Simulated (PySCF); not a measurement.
# Geometry relaxation, with input and output: HO$_{2}$ (charge −1)

The run: geometry relaxation of HO$_{2}$ (hydroperoxide(1-)), charge −1. Method and program: HF/3-21G, RHF (PySCF 2.14.0).

The geometry comes from this level: GFN2-xTB symmetrised. Figures and captions count atoms from 1; the log counts them from 0 in places.

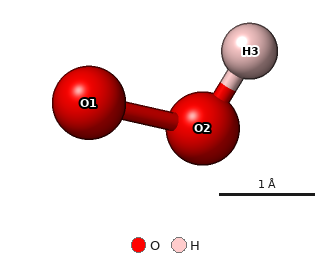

The structure as given in the input (ball-and-stick view, seen at a tilt; atoms are numbered from 1 in the order of the input). Bond lengths as drawn: H–O 0.96 Å and O–O 1.46 Å.

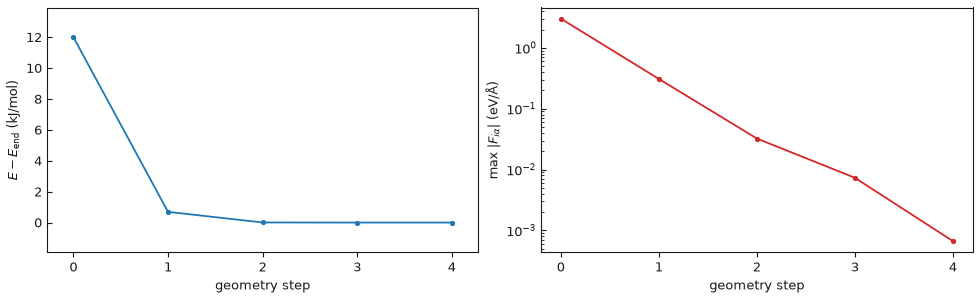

Progress of the relaxation, step by step (steps are counted from 0).

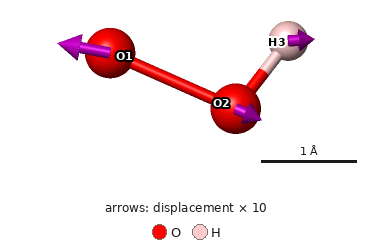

The starting structure with the displacements as pink arrows, magnified 10 times (ball-and-stick view, seen at a tilt). The two geometries are laid on each other by the best rigid fit. The largest move after the best rigid fit is that of O1, 0.057 Å. Largest moves by element: O 0.057 Å, H 0.028 Å. Among the contacts that change: O1–O2 1.458 → 1.543 Å, O2–H3 0.963 → 0.976 Å. The energy falls by 12.0 kJ/mol in 4 geometry steps. The largest force component goes from 3 to 0.00067 eV/Å. (Atoms are counted from 1 in the order of the input.)

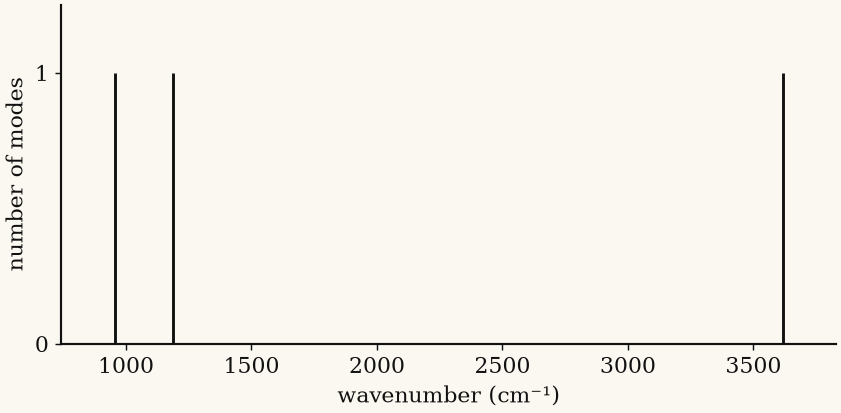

Harmonic vibrational wavenumbers from the force constants; neighbouring modes closer than 12 cm⁻¹ are counted in one stick. 3 modes from 956 to 3617 cm⁻¹, none imaginary.

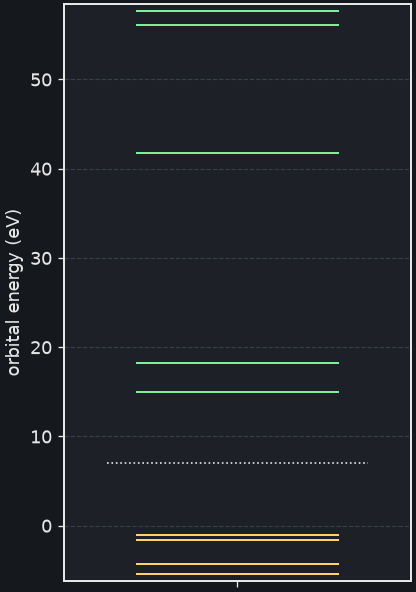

Orbital energies near the frontier; the dotted line parts filled from empty levels, and levels within 0.02 eV of each other stand side by side. Highest filled −1.01 eV, lowest empty 15.01 eV, 16.02 eV apart.

The input that produced these results follows, with the program's output.

The input (run.py)
```python
import numpy
from pyscf import gto, symm
from pyscf.hessian import thermo
from pyscf.geomopt.geometric_solver import kernel as optimise

mol = gto.M(
    atom='input.xyz',
    basis='3-21g',
    verbose=3,
    charge=-1,
    max_memory=1860,
)

mf = mol.RHF()
mf.conv_tol = 1e-10
converged, mol_eq = optimise(mf, maxsteps=80)
print('converged:', converged)
print(mol_eq.tostring())

mf.reset(mol_eq)
mol = mol_eq
mf.kernel()
energy = mf.e_tot
print('Final energy', energy)
hess = mf.Hessian().kernel()
modes = thermo.harmonic_analysis(mol, hess)
print('frequencies (1/cm)', numpy.round(modes['freq_wavenumber'], 1))
symm.geom.TOLERANCE = 1e-3  # for the symmetry number
th = thermo.thermo(mf, modes['freq_au'], 298.15, 101325)
thermo.dump_thermo(mol, th)
```

File input.xyz
```
3

O     -0.082755     0.751365     0.038116
O      0.027835    -0.698535    -0.062084
H      0.871775    -0.838585     0.380446
```

Command:
```bash
OMP_NUM_THREADS=1 python run.py
```

What the program printed
```
#|     Arguments passed to driver run_optimizer():      |#
customengine              <pyscf.geomopt.geometric_solver.PySCFEngine object>
maxiter                   80
----------------------------------------------------------
Custom engine selected.
Bonds will be generated from interatomic distances less than 1.20 times sum of covalent radii
9 internal coordinates being used (instead of 9 Cartesians)
Internal coordinate system (atoms numbered from 1):
Distance 1-2
Distance 2-3
Angle 1-2-3
Translation-X 1-3
Translation-Y 1-3
Translation-Z 1-3
Rotation-A 1-3
Rotation-B 1-3
Rotation-C 1-3
<class 'geometric.internal.Distance'> : 2
<class 'geometric.internal.Angle'> : 1
<class 'geometric.internal.TranslationX'> : 1
<class 'geometric.internal.TranslationY'> : 1
<class 'geometric.internal.TranslationZ'> : 1
<class 'geometric.internal.RotationA'> : 1
<class 'geometric.internal.RotationB'> : 1
<class 'geometric.internal.RotationC'> : 1
> ===== Optimization Info: ====
> Job type: Energy minimization
> Maximum number of optimization cycles: 80
> Initial / maximum trust radius (Angstrom): 0.100 / 0.300
> Convergence Criteria:
> Will converge when all 5 criteria are reached:
>  |Delta-E| < 1.00e-06
>  RMS-Grad  < 3.00e-04
>  Max-Grad  < 4.50e-04
>  RMS-Disp  < 1.20e-03
>  Max-Disp  < 1.80e-03
> === End Optimization Info ===

Geometry optimization cycle 1
Cartesian coordinates (Angstrom)
 Atom        New coordinates             dX        dY        dZ
   O  -0.082755   0.751365   0.038116    0.000000  0.000000  0.000000
   O   0.027835  -0.698535  -0.062084    0.000000  0.000000  0.000000
   H   0.871775  -0.838585   0.380446    0.000000  0.000000  0.000000

WARN: Mole.unit (angstrom) is changed to Bohr

converged SCF energy = -149.289829996842
--------------- RHF_Scanner gradients ---------------
         x                y                z
0 O     0.0073670687    -0.0587660597    -0.0024956742
1 O     0.0018959453     0.0522729387     0.0068052034
2 H    -0.0092630141     0.0064931209    -0.0043095291
----------------------------------------------
cycle 1: E = -149.289829997  dE = -149.29  norm(grad) = 0.0802674
Step    0 : Gradient = 4.634e-02/5.928e-02 (rms/max) Energy = -149.2898299968
Hessian Eigenvalues: 5.00000e-02 5.00000e-02 5.00000e-02 ... 1.60000e-01 3.72715e-01 5.47988e-01

Geometry optimization cycle 2
Cartesian coordinates (Angstrom)
 Atom        New coordinates             dX        dY        dZ
   O  -0.113327   0.815771   0.028641   -0.030572  0.064406 -0.009475
   O   0.039833  -0.715777  -0.057478    0.011998 -0.017242  0.004606
   H   0.890349  -0.885749   0.385314    0.018574 -0.047164  0.004868
converged SCF energy = -149.294137345733
--------------- RHF_Scanner gradients ---------------
         x                y                z
0 O    -0.0029379209     0.0013050616    -0.0014501961
1 O     0.0060073480     0.0031368885     0.0036068179
2 H    -0.0030694271    -0.0044419501    -0.0021566219
----------------------------------------------
cycle 2: E = -149.294137346  dE = -0.00430735  norm(grad) = 0.0102557
Step    1 : Displace = 5.237e-02/7.192e-02 (rms/max) Trust = 1.000e-01 (=) Grad = 5.921e-03/7.677e-03 (rms/max) E (change) = -149.2941373457 (-4.307e-03) Quality = 0.850
Hessian Eigenvalues: 5.00000e-02 5.00000e-02 5.00000e-02 ... 1.70095e-01 3.77696e-01 5.44098e-01

Geometry optimization cycle 3
Cartesian coordinates (Angstrom)
 Atom        New coordinates             dX        dY        dZ
   O  -0.100594   0.806657   0.034545    0.012733 -0.009114  0.005903
   O   0.030514  -0.727911  -0.063876   -0.009319 -0.012134 -0.006399
   H   0.886935  -0.864502   0.385810   -0.003414  0.021247  0.000495
converged SCF energy = -149.294399519719
--------------- RHF_Scanner gradients ---------------
         x                y                z
0 O    -0.0002244913     0.0002038071    -0.0000993102
1 O    -0.0004054193     0.0002678091    -0.0001904274
2 H     0.0006299106    -0.0004716162     0.0002897375
----------------------------------------------
cycle 3: E = -149.29439952  dE = -0.000262174  norm(grad) = 0.00103793
Step    2 : Displace = 1.842e-02/2.170e-02 (rms/max) Trust = 1.414e-01 (+) Grad = 5.993e-04/8.385e-04 (rms/max) E (change) = -149.2943995197 (-2.622e-04) Quality = 1.064
Hessian Eigenvalues: 5.00000e-02 5.00000e-02 5.00000e-02 ... 1.57898e-01 3.73211e-01 5.56474e-01

Geometry optimization cycle 4
Cartesian coordinates (Angstrom)
 Atom        New coordinates             dX        dY        dZ
   O  -0.099432   0.805654   0.035064    0.001162 -0.001004  0.000520
   O   0.030153  -0.728908  -0.064182   -0.000361 -0.000997 -0.000306
   H   0.886135  -0.862501   0.385596   -0.000801  0.002001 -0.000214
converged SCF energy = -149.294401632935
--------------- RHF_Scanner gradients ---------------
         x                y                z
0 O    -0.0000024752    -0.0000130207    -0.0000027821
1 O    -0.0001401452     0.0000417534    -0.0000714429
2 H     0.0001426204    -0.0000287328     0.0000742250
----------------------------------------------
cycle 4: E = -149.294401633  dE = -2.11322e-06  norm(grad) = 0.00023097
Step    3 : Displace = 1.687e-03/2.175e-03 (rms/max) Trust = 2.000e-01 (+) Grad = 1.334e-04/1.633e-04 (rms/max) E (change) = -149.2944016329 (-2.113e-06) Quality = 1.072
Hessian Eigenvalues: 5.00000e-02 5.00000e-02 5.00000e-02 ... 1.58737e-01 3.73126e-01 5.14206e-01

Geometry optimization cycle 5
Cartesian coordinates (Angstrom)
 Atom        New coordinates             dX        dY        dZ
   O  -0.099383   0.805613   0.035086    0.000049 -0.000040  0.000022
   O   0.030200  -0.728965  -0.064163    0.000047 -0.000057  0.000019
   H   0.886038  -0.862403   0.385555   -0.000096  0.000098 -0.000041
converged SCF energy = -149.294401662629
--------------- RHF_Scanner gradients ---------------
         x                y                z
0 O     0.0000036090    -0.0000077382     0.0000011035
1 O    -0.0000129988     0.0000065211    -0.0000063339
2 H     0.0000093898     0.0000012172     0.0000052304
----------------------------------------------
cycle 5: E = -149.294401663  dE = -2.9694e-08  norm(grad) = 2.10414e-05
Step    4 : Displace = 1.017e-04/1.434e-04 (rms/max) Trust = 2.828e-01 (+) Grad = 1.215e-05/1.586e-05 (rms/max) E (change) = -149.2944016626 (-2.969e-08) Quality = 1.061
Hessian Eigenvalues: 5.00000e-02 5.00000e-02 5.00000e-02 ... 1.58737e-01 3.73126e-01 5.14206e-01
Converged! =D

converged: True
O          -0.09938316        0.80561320        0.03508645
O           0.03019983       -0.72896529       -0.06416322
H           0.88603833       -0.86240291        0.38555477
converged SCF energy = -149.294401662659
Final energy -149.29440166265906
frequencies (1/cm) [ 955.8 1188.  3617. ]
temperature 298.1500 [K]
pressure 101325.00 [Pa]
Rotational constants [GHz] 588.16194 25.30736 24.26336
Symmetry number 1
Zero-point energy (ZPE) 0.01312 [Eh]   34457.493 [J/mol]
                           tot       elec      trans        rot        vib
Entropy [J/mol/K]       225.967      0.000    152.355     72.962      0.649
Cv [J/mol/K]             27.625      0.000     12.472     12.472      2.682
Cp [J/mol/K]             35.940      0.000     20.786     12.472      2.682
Internal energy [J/mol]                      3718.434   3718.434  34618.304
Internal energy [Eh]   -149.27838  -149.29440
Enthalpy [J/mol]                             6197.391   3718.434  34618.304
Enthalpy [Eh]          -149.27744
Gibbs free energy [J/mol]                  -39227.386 -18035.138  34424.722
Gibbs free energy [Eh] -149.30310
```

Trajectory as extended XYZ (Å, eV, eV/Å), 5 frames, from step=0 to step=4
```
3
Properties=species:S:1:pos:R:3:forces:R:3 step=0 energy=-4062.38323
O    -0.0828    0.7514    0.0381   -0.3788   3.0219   0.1283
O     0.0278   -0.6985   -0.0621   -0.0975  -2.6880  -0.3499
H     0.8718   -0.8386    0.3804    0.4763  -0.3339   0.2216
3
Properties=species:S:1:pos:R:3:forces:R:3 step=1 energy=-4062.50044
O    -0.1133    0.8158    0.0286    0.1511  -0.0671   0.0746
O     0.0398   -0.7158   -0.0575   -0.3089  -0.1613  -0.1855
H     0.8903   -0.8857    0.3853    0.1578   0.2284   0.1109
3
Properties=species:S:1:pos:R:3:forces:R:3 step=2 energy=-4062.50757
O    -0.1006    0.8067    0.0345    0.0115  -0.0105   0.0051
O     0.0305   -0.7279   -0.0639    0.0208  -0.0138   0.0098
H     0.8869   -0.8645    0.3858   -0.0324   0.0243  -0.0149
3
Properties=species:S:1:pos:R:3:forces:R:3 step=3 energy=-4062.50763
O    -0.0994    0.8057    0.0351    0.0001   0.0007   0.0001
O     0.0302   -0.7289   -0.0642    0.0072  -0.0021   0.0037
H     0.8861   -0.8625    0.3856   -0.0073   0.0015  -0.0038
3
Properties=species:S:1:pos:R:3:forces:R:3 step=4 energy=-4062.50763
O    -0.0994    0.8056    0.0351   -0.0002   0.0004  -0.0001
O     0.0302   -0.7290   -0.0642    0.0007  -0.0003   0.0003
H     0.8860   -0.8624    0.3856   -0.0005  -0.0001  -0.0003
```

Results in brief

```json
{"quantity": "outcome", "value": "converged"}
{"quantity": "total energy", "value": "−149.294402 hartree"}
{"quantity": "basis functions", "value": "20"}
{"quantity": "HOMO", "value": "−1.01 eV"}
{"quantity": "LUMO", "value": "15.01 eV"}
{"quantity": "zero-point energy", "value": "0.013124 hartree"}
{"quantity": "wavenumbers, lowest and highest", "value": "956 and 3617 cm⁻¹"}
{"quantity": "hardware", "value": "1 thread of Arm Neoverse V2, 128 GiB of memory available, shared host"}
{"quantity": "wall time", "value": "1 s"}
{"quantity": "peak memory", "value": "0.13 GiB"}
```
